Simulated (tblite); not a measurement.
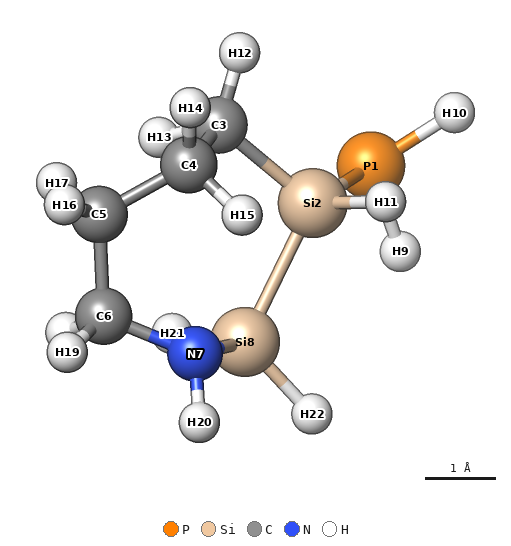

Figure 1. The starting structure (ball-and-stick view, seen at a tilt; atoms are numbered from 1 in the order of the input).

**Geometry relaxation of C$_{4}$H$_{14}$NPSi$_{2}$ (part 1 of 3)**

The run: geometry relaxation of C$_{4}$H$_{14}$NPSi$_{2}$. Method and program: GFN2-xTB geometry optimisation, gas phase (tblite 0.8.0).

It belongs to a series of runs on one base structure; here: CH2 inserted into a C-N bond.

The input
```
{"job": {"kind": "relax", "xc": "GFN2-xTB", "basis": "xTB"}, "charge": 0, "multiplicity": 1}
P      3.550700    -0.434900    -0.563500
Si     1.585100    -0.193000     0.368600
C      0.763400     1.432100    -0.011200
C     -0.576800     1.366900     0.719000
C     -1.743300     1.137300    -0.174000
C     -2.149100    -0.285600    -0.385400
N     -1.419200    -1.244500     0.391000
Si     0.130100    -1.712800    -0.398000
H      3.723700    -1.860800    -0.838400
H      4.550600    -0.083000     0.434500
H      1.703400    -0.290300     1.838500
H      1.354500     2.301700     0.276200
H      0.485500     1.408700    -1.083600
H     -0.664500     2.284400     1.329600
H     -0.563200     0.526500     1.467800
H     -2.626400     1.668100     0.273500
H     -1.501400     1.579200    -1.167100
H     -2.065800    -0.533500    -1.461700
H     -3.222800    -0.392400    -0.106500
H     -1.944600    -2.109900     0.599200
H      0.067400    -1.484200    -1.860000
H      0.552500    -3.060700    -0.050000
```

The first line tells a small driver script what to run in tblite; the rest is the geometry in Å.

Run on 1 CPU thread, shared host.

Command:
```bash
OMP_NUM_THREADS=1 python <driver script> task.json out
```

Log
```
step      E/eV     max force
  0    -668.18656    2.545
  1    -668.54348    1.332
  2    -668.72238    0.993
  3    -668.91692    1.088
  4    -669.04765    0.837
  5    -669.09751    0.421
  6    -669.12045    0.372
  7    -669.14553    0.394
  8    -669.16886    0.435
  9    -669.19467    0.436
 10    -669.21487    0.375
 11    -669.23223    0.317
 12    -669.25024    0.299
 13    -669.26543    0.297
 14    -669.27496    0.279
 15    -669.28156    0.193
 16    -669.28689    0.151
 17    -669.29186    0.151
 18    -669.29641    0.157
 19    -669.30032    0.202
 20    -669.30407    0.211
 21    -669.30803    0.178
 22    -669.31212    0.141
 23    -669.31613    0.156
 24    -669.31969    0.145
 25    -669.32268    0.110
 26    -669.32516    0.110
 27    -669.32749    0.114
 28    -669.33014    0.146
 29    -669.33319    0.147
 30    -669.33617    0.115
 31    -669.33894    0.121
 32    -669.34187    0.124
 33    -669.34498    0.159
 34    -669.34823    0.135
 35    -669.35135    0.273
 36    -669.35503    0.146
 37    -669.35967    0.197
 38    -669.36753    0.250
 39    -669.37211    0.197
 40    -669.37520    0.248
 41    -669.37848    0.130
 42    -669.38114    0.152
 43    -669.38979    0.181
 44    -669.39520    0.177
 45    -669.40036    0.170
 46    -669.40446    0.249
 47    -669.40856    0.179
 48    -669.41297    0.157
 49    -669.41913    0.150
 50    -669.42432    0.170
 51    -669.42818    0.168
 52    -669.43175    0.131
 53    -669.43460    0.111
 54    -669.43731    0.145
 55    -669.43975    0.176
 56    -669.44203    0.135
 57    -669.44375    0.075
 58    -669.44505    0.076
 59    -669.44641    0.087
 60    -669.44771    0.092
 61    -669.44883    0.065
 62    -669.44983    0.076
 63    -669.45090    0.101
 64    -669.45199    0.084
 65    -669.45291    0.065
 66    -669.45364    0.060
 67    -669.45442    0.084
 68    -669.45555    0.121
 69    -669.45713    0.127
 70    -669.45892    0.112
 71    -669.46064    0.089
 72    -669.46254    0.104
 73    -669.46540    0.165
 74    -669.46978    0.208
 75    -669.47550    0.215
 76    -669.48203    0.217
 77    -669.48920    0.190
 78    -669.49782    0.229
 79    -669.50130    0.538
 80    -669.51850    0.428
 81    -669.53017    0.266
 82    -669.54940    0.348
 83    -669.55645    0.195
 84    -669.56405    0.225
 85    -669.57357    0.201
 86    -669.58105    0.187
 87    -669.59320    0.301
 88    -669.60011    0.259
 89    -669.60646    0.202
 90    -669.61276    0.189
 91    -669.61967    0.240
 92    -669.62644    0.172
 93    -669.63116    0.140
 94    -669.63581    0.185
 95    -669.63853    0.125
 96    -669.64124    0.096
 97    -669.64375    0.122
 98    -669.64684    0.134
 99    -669.64924    0.121
100    -669.65085    0.097
101    -669.65203    0.094
102    -669.65289    0.063
103    -669.65370    0.057
104    -669.65446    0.067
105    -669.65537    0.065
106    -669.65612    0.066
107    -669.65663    0.042
108    -669.65701    0.044
109    -669.65744    0.055
110    -669.65796    0.073
111    -669.65850    0.070
112    -669.65893    0.064
113    -669.65926    0.039
114    -669.65948    0.040
115    -669.65968    0.034
116    -669.65986    0.029
117    -669.66010    0.043
118    -669.66035    0.039
119    -669.66061    0.043
120    -669.66088    0.046
121    -669.66121    0.042
122    -669.66165    0.054
123    -669.66217    0.055
124    -669.66270    0.052
125    -669.66327    0.092
126    -669.66404    0.075
127    -669.66501    0.073
128    -669.66585    0.073
129    -669.66648    0.050
130    -669.66699    0.099
131    -669.66751    0.064
132    -669.66825    0.072
133    -669.66919    0.074
134    -669.66975    0.050
135    -669.67029    0.054
136    -669.67095    0.067
137    -669.67175    0.076
138    -669.67289    0.121
139    -669.67353    0.114
140    -669.67554    0.093
141    -669.67687    0.094
142    -669.67834    0.093
143    -669.67897    0.086
144    -669.67957    0.047
145    -669.68056    0.067
146    -669.68102    0.072
147    -669.68180    0.071
148    -669.68246    0.070
149    -669.68294    0.045
150    -669.68345    0.042
151    -669.68405    0.052
152    -669.68461    0.053
153    -669.68534    0.062
154    -669.68601    0.082
155    -669.68661    0.085
156    -669.68718    0.071
157    -669.68785    0.052
158    -669.68853    0.056
159    -669.68896    0.052
160    -669.68931    0.038
161    -669.68964    0.037
162    -669.68996    0.036
163    -669.69022    0.040
164    -669.69041    0.034
165    -669.69058    0.031
166    -669.69080    0.027
167    -669.69100    0.033
168    -669.69125    0.032
169    -669.69143    0.029
170    -669.69160    0.021
171    -669.69176    0.023
172    -669.69193    0.028
173    -669.69210    0.027
174    -669.69225    0.032
175    -669.69239    0.029
176    -669.69253    0.028
177    -669.69266    0.022
178    -669.69275    0.018
179    -669.69283    0.017
180    -669.69291    0.021
181    -669.69303    0.023
182    -669.69317    0.022
183    -669.69329    0.019
184    -669.69339    0.019
185    -669.69348    0.021
186    -669.69358    0.020
187    -669.69367    0.016
188    -669.69373    0.016
189    -669.69378    0.016
190    -669.69383    0.016
191    -669.69389    0.018
192    -669.69396    0.016
193    -669.69403    0.014
194    -669.69410    0.016
195    -669.69418    0.019
196    -669.69426    0.023
197    -669.69433    0.021
198    -669.69439    0.016
199    -669.69446    0.018
200    -669.69453    0.022
201    -669.69462    0.022
202    -669.69470    0.020
203    -669.69478    0.020
204    -669.69486    0.019
205    -669.69495    0.019
206    -669.69502    0.021
207    -669.69509    0.020
208    -669.69515    0.016
209    -669.69521    0.016
210    -669.69526    0.016
211    -669.69530    0.015
212    -669.69533    0.014
213    -669.69536    0.012
214    -669.69540    0.018
215    -669.69546    0.023
216    -669.69551    0.023
217    -669.69557    0.016
218    -669.69562    0.016
219    -669.69567    0.017
220    -669.69571    0.016
221    -669.69576    0.017
222    -669.69580    0.014
223    -669.69584    0.014
224    -669.69588    0.012
225    -669.69591    0.015
226    -669.69594    0.013
227    -669.69597    0.012
228    -669.69599    0.010
```

Trajectory as extended XYZ (Å, eV, eV/Å), 22 of the 229 frames kept, from step=0 to step=228
```
22
Properties=species:S:1:pos:R:3:forces:R:3 step=0 energy=-668.18656
P     3.5507   -0.4349   -0.5635    1.5420   0.1250  -0.9960
Si    1.5851   -0.1930    0.3686    0.8910  -0.5930   1.2030
C     0.7634    1.4321   -0.0112   -0.4250  -0.0100  -0.5870
C    -0.5768    1.3669    0.7190    0.8500  -0.0030   2.1150
C    -1.7433    1.1373   -0.1740   -0.8980   1.8510  -0.4070
C    -2.1491   -0.2856   -0.3854   -1.5780  -1.2890  -0.4720
N    -1.4192   -1.2445    0.3910    1.5540  -1.9710  -0.4200
Si    0.1301   -1.7128   -0.3980   -1.0370   0.0160   0.2390
H     3.7237   -1.8608   -0.8384   -0.0610   1.1570   0.9650
H     4.5506   -0.0830    0.4345   -0.9560  -0.9290  -0.5740
H     1.7034   -0.2903    1.8385    0.1080   0.1190   0.1180
H     1.3545    2.3017    0.2762   -0.2400   0.0430  -0.3890
H     0.4855    1.4087   -1.0836    0.7400   0.6140   0.3480
H    -0.6645    2.2844    1.3296   -0.3060  -0.2370  -0.3770
H    -0.5632    0.5265    1.4678   -0.0860   0.7920  -0.4430
H    -2.6264    1.6681    0.2735    0.6770  -0.1760  -0.5720
H    -1.5014    1.5792   -1.1671   -0.4980   0.0340   0.5630
H    -2.0658   -0.5335   -1.4617   -0.2850   0.1160   0.1490
H    -3.2228   -0.3924   -0.1065    0.4380   0.0210  -0.2660
H    -1.9446   -2.1099    0.5992    0.0560   0.9590  -0.1530
H     0.0674   -1.4842   -1.8600   -0.1930  -0.4080   0.0400
H     0.5525   -3.0607   -0.0500   -0.2940  -0.2290  -0.0840
22
Properties=species:S:1:pos:R:3:forces:R:3 step=11 energy=-669.23223
P     3.6470   -0.3151   -0.7056   -0.0160   0.0890  -0.0750
Si    1.6860   -0.2116    0.4009   -0.0430  -0.2680  -0.1290
C     0.7785    1.4196    0.0300    0.0850  -0.2060   0.0280
C    -0.5741    1.3807    0.7580   -0.0520   0.1220  -0.0770
C    -1.7781    1.1599   -0.1655    0.0660  -0.1480   0.0210
C    -2.1913   -0.3205   -0.4283    0.0530   0.1250   0.0450
N    -1.3695   -1.3253    0.2267   -0.0890   0.0870  -0.0760
Si    0.1650   -1.7769   -0.4167    0.1160  -0.0700  -0.1430
H     3.7091   -1.6845   -0.6429   -0.0760  -0.2100  -0.1300
H     4.4434   -0.2445    0.4040    0.1170   0.1960   0.2200
H     1.8845   -0.2448    1.8621    0.1440   0.0010   0.1180
H     1.3500    2.3110    0.3033   -0.1320  -0.0920  -0.0260
H     0.6230    1.4538   -1.0504   -0.0240   0.2260   0.0350
H    -0.7116    2.3292    1.2671   -0.0940   0.2290   0.0640
H    -0.5759    0.6146    1.5342   -0.0250   0.0030  -0.0390
H    -2.6387    1.6764    0.2679    0.0390  -0.0550  -0.0320
H    -1.5658    1.6355   -1.1264   -0.0660   0.0050   0.0710
H    -2.1915   -0.4751   -1.5178   -0.0240  -0.0550   0.1080
H    -3.2154   -0.4596   -0.0776   -0.0220   0.0410  -0.0420
H    -1.9326   -2.0470    0.6432    0.0140   0.0280   0.0500
H     0.0429   -1.6678   -1.8871    0.1080  -0.1260  -0.0060
H     0.4048   -3.1886   -0.0809   -0.0790   0.0790   0.0150
22
Properties=species:S:1:pos:R:3:forces:R:3 step=22 energy=-669.31212
P     3.6694   -0.2945   -0.7062   -0.1270   0.0320   0.0260
Si    1.6733   -0.2674    0.3729    0.0560  -0.0070  -0.1150
C     0.7713    1.3919    0.0546    0.0190  -0.0650   0.0470
C    -0.5967    1.4104    0.7588    0.0520   0.0510   0.0150
C    -1.7946    1.1612   -0.1633    0.0580   0.0480   0.0290
C    -2.1972   -0.3146   -0.4385   -0.0080   0.0810  -0.0180
N    -1.3582   -1.3342    0.1566   -0.0380   0.0460  -0.0220
Si    0.1650   -1.8342   -0.4763   -0.0020   0.0720   0.1080
H     3.7256   -1.6742   -0.6794    0.0580   0.0010  -0.0190
H     4.4197   -0.1920    0.4465    0.0030  -0.0010  -0.0130
H     2.0116   -0.2654    1.8248   -0.1030  -0.0510  -0.0820
H     1.3773    2.2342    0.3996   -0.0810  -0.0370  -0.0070
H     0.6253    1.5432   -1.0191    0.0550   0.0130   0.0860
H    -0.7363    2.3975    1.2032   -0.0310   0.0390   0.0120
H    -0.6180    0.6894    1.5791    0.0050   0.0320  -0.0600
H    -2.6589    1.6612    0.2830    0.0230  -0.0530  -0.0210
H    -1.6061    1.6611   -1.1162    0.0060  -0.0320   0.0200
H    -2.2281   -0.4628   -1.5245   -0.0220   0.0210  -0.0120
H    -3.2154   -0.4465   -0.0649    0.0230  -0.0860  -0.0390
H    -1.8899   -1.9874    0.7043    0.0390  -0.0010   0.0290
H     0.1430   -1.8330   -1.9507   -0.0120  -0.0250  -0.0180
H     0.3077   -3.2245   -0.0460    0.0280  -0.0770   0.0550
22
Properties=species:S:1:pos:R:3:forces:R:3 step=33 energy=-669.34498
P     3.6637   -0.2557   -0.7462   -0.0450  -0.0280   0.1020
Si    1.6522   -0.3026    0.3005    0.0680   0.0290   0.1410
C     0.7744    1.3889    0.0898    0.0160  -0.0240   0.0090
C    -0.6067    1.4354    0.7645    0.0590   0.0040   0.0380
C    -1.7966    1.1677   -0.1613    0.0500   0.0190   0.0080
C    -2.1892   -0.3060   -0.4622    0.0090  -0.0340  -0.0160
N    -1.3567   -1.3394    0.1109   -0.0640  -0.0700   0.0200
Si    0.1613   -1.8949   -0.4767   -0.0640   0.0180  -0.0270
H     3.8066   -1.6372   -0.7539   -0.0310   0.1380   0.0270
H     4.3818   -0.1350    0.4307   -0.0280  -0.0170  -0.0960
H     1.9167   -0.3964    1.7675    0.0120  -0.0050  -0.1030
H     1.3922    2.1870    0.5094    0.0040  -0.0360  -0.0170
H     0.6714    1.6189   -0.9738   -0.0250   0.0320   0.0460
H    -0.7506    2.4420    1.1675   -0.0030  -0.0070  -0.0090
H    -0.6401    0.7514    1.6137    0.0200  -0.0400  -0.0330
H    -2.6695    1.6526    0.2830    0.0170  -0.0150  -0.0170
H    -1.6008    1.6743   -1.1073   -0.0230   0.0140  -0.0270
H    -2.2188   -0.4258   -1.5507    0.0700  -0.0530  -0.0220
H    -3.2084   -0.4679   -0.1037   -0.0040   0.0270  -0.0130
H    -1.8437   -1.9037    0.7856    0.0330   0.0630   0.0050
H     0.1583   -1.9777   -1.9480   -0.0620  -0.0620  -0.0090
H     0.2921   -3.2565    0.0592   -0.0100   0.0470  -0.0080
22
Properties=species:S:1:pos:R:3:forces:R:3 step=43 energy=-669.38979
P     3.6104   -0.1462   -0.7739    0.0230  -0.0290   0.0070
Si    1.6152   -0.3379    0.2651    0.1180   0.0000   0.1240
C     0.7975    1.3873    0.1389    0.0220  -0.0260  -0.0190
C    -0.5935    1.4367    0.7729   -0.0170  -0.0360   0.0470
C    -1.7634    1.1531   -0.1710   -0.0650  -0.0040  -0.0250
C    -2.1636   -0.3118   -0.5184   -0.0230  -0.1070  -0.0190
N    -1.4254   -1.4077    0.0479    0.0640  -0.0370   0.0250
Si    0.1160   -1.9439   -0.4876    0.0000  -0.1390  -0.0110
H     3.8081   -1.5113   -0.8227    0.0210  -0.0140  -0.0310
H     4.3630   -0.0380    0.3796   -0.0670   0.0170  -0.0130
H     1.8586   -0.5507    1.7307    0.0180   0.0680  -0.1670
H     1.4349    2.1257    0.6322   -0.0020  -0.0170   0.0130
H     0.7293    1.7075   -0.9030    0.0130  -0.0140  -0.0190
H    -0.7547    2.4463    1.1599   -0.0110   0.0170   0.0110
H    -0.6372    0.7630    1.6266   -0.0080  -0.0920   0.0830
H    -2.6433    1.6151    0.2781   -0.0560   0.0570   0.0130
H    -1.5772    1.6792   -1.1067    0.0270   0.0500  -0.0540
H    -2.1111   -0.4383   -1.6023    0.0300   0.0670  -0.0420
H    -3.2092   -0.4438   -0.2302   -0.0720   0.0010  -0.0550
H    -1.7617   -1.7168    0.9427   -0.0100   0.1170   0.0720
H     0.0255   -2.2014   -1.9361    0.0060   0.0940   0.0620
H     0.2715   -3.2468    0.1758   -0.0090   0.0260  -0.0010
```

Time and hardware: the GFN2-xTB geometry optimisation behind this (22 atoms in its input) took 4.4 s (wall time) on one thread of Arm Neoverse N1, with a peak memory of 0.18 GiB. The machine was shared, so the time is rough.
